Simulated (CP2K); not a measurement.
# UHF/3-21G run of HO2 (hydroperoxy)

Aim: the vertical ionisation energy of HO2 (hydroperoxy) at UHF/3-21G, from 2 runs. 

The results are computed with CP2K 2026.2.

3 further runs of the same task are left out: 3 that didn't finish.

## Step 1: The structure to begin with

HO2 has 3 atoms, charge 0, and is taken as a doublet. As SMILES, `[O]O`. The coordinates come from a PBE0-D4/def2-TZVP relaxation.

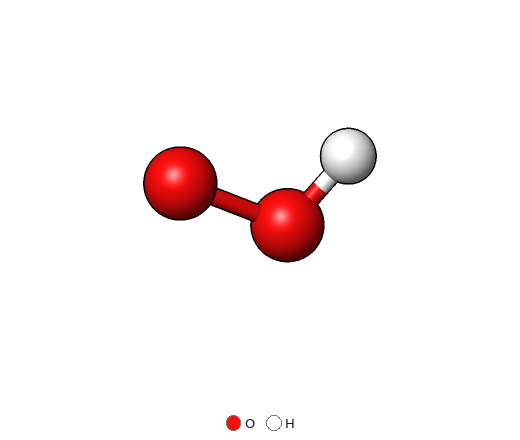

Viewed from a chosen angle; oxygen red, hydrogen white.

## Step 2: The energy at UHF/3-21G

gas.inp

```
&GLOBAL
 PROJECT gas
 RUN_TYPE ENERGY
 PRINT_LEVEL MEDIUM
&END GLOBAL
&FORCE_EVAL
 METHOD Quickstep
 &DFT
  BASIS_SET_FILE_NAME ./3_21g.basis
  POTENTIAL_FILE_NAME POTENTIAL
  CHARGE 0
  MULTIPLICITY 2
  UKS T
  &QS
   METHOD GAPW
   EPS_DEFAULT 1.0E-10
  &END QS
  # real-space grids
  &MGRID
   CUTOFF 280
   REL_CUTOFF 50
   NGRIDS 4
  &END MGRID
  &POISSON
   PERIODIC NONE
   POISSON_SOLVER WAVELET
  &END POISSON
  # self-consistent field
  &SCF
   SCF_GUESS ATOMIC
   EPS_SCF 1.0E-06
   MAX_SCF 40
   &OT ON
    MINIMIZER DIIS
    PRECONDITIONER FULL_ALL
   &END OT
   &OUTER_SCF
    EPS_SCF 1.0E-06
    MAX_SCF 8
   &END OUTER_SCF
  &END SCF
  # exchange and correlation
  &XC
   &XC_FUNCTIONAL NONE
   &END XC_FUNCTIONAL
   # exact exchange
   &HF
    FRACTION 1
    &SCREENING
     EPS_SCHWARZ 1.0E-10
     SCREEN_ON_INITIAL_P F
    &END SCREENING
    &INTERACTION_POTENTIAL
     POTENTIAL_TYPE COULOMB
    &END INTERACTION_POTENTIAL
    &MEMORY
     MAX_MEMORY 1050
    &END MEMORY
   &END HF
  &END XC
  &PRINT
   &MOMENTS
    PERIODIC F
    REFERENCE COM
    MAX_MOMENT 1
   &END MOMENTS
   &MO_CUBES
    NLUMO 5
    NHOMO -1
    WRITE_CUBE F
   &END MO_CUBES
   &LOWDIN ON
   &END LOWDIN
   &HIRSHFELD OFF
   &END HIRSHFELD
  &END PRINT
 &END DFT
 &SUBSYS
  &CELL
   ABC [angstrom] 11.5 11.5 11.5
   PERIODIC NONE
  &END CELL
  &COORD
   O     -0.355150     0.941950    -0.088650
   O     -0.244540    -0.359400    -0.172440
   H      0.599690    -0.582550     0.261090
  &END COORD
  &TOPOLOGY
   &CENTER_COORDINATES
   &END CENTER_COORDINATES
  &END TOPOLOGY
  &KIND O
   BASIS_SET 3-21G
   POTENTIAL ALL
   LEBEDEV_GRID 194
   RADIAL_GRID 100
  &END KIND
  &KIND H
   BASIS_SET 3-21G
   POTENTIAL ALL
   LEBEDEV_GRID 194
   RADIAL_GRID 100
  &END KIND
 &END SUBSYS
&END FORCE_EVAL
```

Run with:

```sh
$ OMP_NUM_THREADS=1 cp2k.psmp -i gas.inp > gas.out 2>&1
```

The log of the run:

```text
CP2K| version string:                                       CP2K version 2026.2
[...]
 GLOBAL| Method name                                                        CP2K
[...]
 GLOBAL| Run type                                                         ENERGY
[...]
 DFT| Spin unrestricted (spin-polarized) Kohn-Sham calculation               UKS
 DFT| Multiplicity                                                             2
[...]
 DFT| Charge                                                                   0
[...]
 QS| Method:                                                                GAPW
[...]
 QS| Density cutoff [a.u.]:                                                140.0
[...]
 QS| Relative density cutoff [a.u.]:                                        25.0
[...]
                             - Atoms:                                          3
[...]
                             - Spherical basis functions:                     20
[...]
 Number of electrons:                                                          9
[...]
     1 OT DIIS     0.15E+00    1.1     0.19838232      -145.4178895220 -1.45E+02
[...]
    11 OT DIIS     0.15E+00    0.8     0.00000100      -149.3424276635 -1.77E-10
  *** SCF run converged in    11 steps ***
[...]
  Overlap energy of the core charge distribution:               0.00000003097252
  Self energy of the core charge distribution:               -147.23071441460647
  Core Hamiltonian energy:                                    -11.94785352644996
  Hartree energy:                                              40.82456926803847
  Exchange-correlation energy:                                  0.00000000000000
  Hartree-Fock Exchange energy:                               -16.73059561155021
[...]
                     Mulliken Population Analysis
 #  Atom  Element  Kind  Atomic population (alpha,beta) Net charge  Spin moment
       1     O        1         4.493130     3.553149    -0.046279     0.939980
       2     O        1         4.224233     4.151540    -0.375773     0.072693
       3     H        2         0.282637     0.295311     0.422052    -0.012674
 # Total charge and spin        9.000000     8.000000    -0.000000     1.000000
[...]
  Dipole moment [Debye]
    X=  0.1923086E+01 Y= -0.7617658E+00 Z=  0.9595432E+00  Total=      2.2801906
[...]
 HOMO - LUMO gap [eV] :   17.031821
 ENERGY| Total FORCE_EVAL ( QS ) energy [hartree]           -149.342427663463951
[...]
```

Wall time 46 s (1 thread of Arm Neoverse V1, shared host); peak memory 0.74 GiB.

## Step 3: The singlet cation

job.inp

```
&GLOBAL
    PROJECT_NAME job
    RUN_TYPE ENERGY
    PRINT_LEVEL MEDIUM
&END GLOBAL

&FORCE_EVAL
    METHOD QUICKSTEP
    &DFT
        BASIS_SET_FILE_NAME ./3_21g.basis
        POTENTIAL_FILE_NAME POTENTIAL
        CHARGE 1
        &QS
            METHOD GAPW
            EPS_DEFAULT 1.0E-10
        &END QS
        &MGRID
            CUTOFF 280
            REL_CUTOFF 50
            NGRIDS 4
        &END MGRID
        &POISSON
            PERIODIC NONE
            POISSON_SOLVER WAVELET
        &END POISSON
        &SCF
            SCF_GUESS ATOMIC
            EPS_SCF 1.0E-06
            MAX_SCF 40
            &OT
                MINIMIZER DIIS
                PRECONDITIONER FULL_ALL
            &END OT
            &OUTER_SCF
                EPS_SCF 1.0E-06
                MAX_SCF 5
            &END OUTER_SCF
        &END SCF
        &XC
            &XC_FUNCTIONAL NONE
            &END XC_FUNCTIONAL
            &HF
                FRACTION 1
                &SCREENING
                    EPS_SCHWARZ 1.0E-10
                &END SCREENING
                &MEMORY
                    MAX_MEMORY 1050
                &END MEMORY
            &END HF
        &END XC
        &PRINT
            &MOMENTS
                PERIODIC F
                REFERENCE COM
                MAX_MOMENT 1
            &END MOMENTS
            &MO_CUBES
                NLUMO 3
                NHOMO -1
                WRITE_CUBE F
            &END MO_CUBES
            &LOWDIN ON
            &END LOWDIN
            &HIRSHFELD OFF
            &END HIRSHFELD
        &END PRINT
    &END DFT
    &SUBSYS
        &CELL
            ABC 11.5 11.5 11.5
            PERIODIC NONE
        &END CELL
        &COORD
            O     -0.355150     0.941950    -0.088650
            O     -0.244540    -0.359400    -0.172440
            H      0.599690    -0.582550     0.261090
        &END COORD
        &TOPOLOGY
            &CENTER_COORDINATES
            &END CENTER_COORDINATES
        &END TOPOLOGY
        &KIND O
            BASIS_SET 3-21G
            POTENTIAL ALL
            LEBEDEV_GRID 194
            RADIAL_GRID 100
        &END KIND
        &KIND H
            BASIS_SET 3-21G
            POTENTIAL ALL
            LEBEDEV_GRID 194
            RADIAL_GRID 100
        &END KIND
    &END SUBSYS
&END FORCE_EVAL
```

Run with:

```sh
$ OMP_NUM_THREADS=1 cp2k.psmp job.inp > job.out
```

The log of the run:

```text
CP2K| version string:                                       CP2K version 2026.2
[...]
 GLOBAL| Method name                                                        CP2K
[...]
 GLOBAL| Run type                                                         ENERGY
[...]
 DFT| Spin restricted Kohn-Sham (RKS) calculation                            RKS
 DFT| Multiplicity                                                             1
[...]
 DFT| Charge                                                                   1
[...]
 QS| Method:                                                                GAPW
[...]
 QS| Density cutoff [a.u.]:                                                140.0
[...]
 QS| Relative density cutoff [a.u.]:                                        25.0
[...]
                             - Atoms:                                          3
[...]
                             - Spherical basis functions:                     20
[...]
 Number of electrons:                                                         16
[...]
     1 OT DIIS     0.15E+00    1.1     0.42861716      -144.9229299973 -1.45E+02
[...]
    34 OT DIIS     0.15E+00    0.6     0.00000074      -148.8720637164 -8.04E-11
  *** SCF run converged in    34 steps ***
[...]
  Overlap energy of the core charge distribution:               0.00000003097252
  Self energy of the core charge distribution:               -147.23071441460647
  Core Hamiltonian energy:                                    -13.14794328083804
  Hartree energy:                                              42.08912346768095
  Exchange-correlation energy:                                  0.00000000000000
  Hartree-Fock Exchange energy:                               -16.11563163921907
[...]
                     Mulliken Population Analysis
 #  Atom  Element  Kind  Atomic population                           Net charge
       1     O        1          7.562010                              0.437990
       2     O        1          8.021521                             -0.021521
       3     H        2          0.416469                              0.583531
 # Total charge                             16.000000                  1.000000
[...]
  Dipole moment [Debye]
    X=  0.2336608E+01 Y= -0.8415107E+00 Z=  0.1175157E+01  Total=      2.7475211
[...]
 HOMO - LUMO gap [eV] :   15.092138
 ENERGY| Total FORCE_EVAL ( QS ) energy [hartree]           -148.872063716443165
[...]
```

Wall time 24 s (1 thread of Arm Neoverse V1, shared host); peak memory 0.71 GiB.

## Step 4: What came out

At UHF/3-21G:

| quantity | value |
| --- | --- |
| doublet HO2: total energy | -149.34243 Eh |
| doublet HO2: dipole moment | 2.28 D |
| doublet HO2: HOMO energy (highest over α and β) | -12.70 eV |
| doublet HO2: LUMO energy (lowest over α and β) | 4.33 eV |
| doublet HO2: ⟨S²⟩ | 0.756 |
| singlet cation: total energy | -148.87206 Eh |
| singlet cation: HOMO energy | -26.17 eV |
| singlet cation: LUMO energy | -11.08 eV |
| singlet cation: HOMO–LUMO gap | 15.09 eV |
| vertical ionisation energy (to the singlet cation) | 12.799 eV |

The vertical ionisation energy comes to 12.80 eV (295 kcal/mol). Only the singlet of the ionised species was computed; a triplet could lie lower.
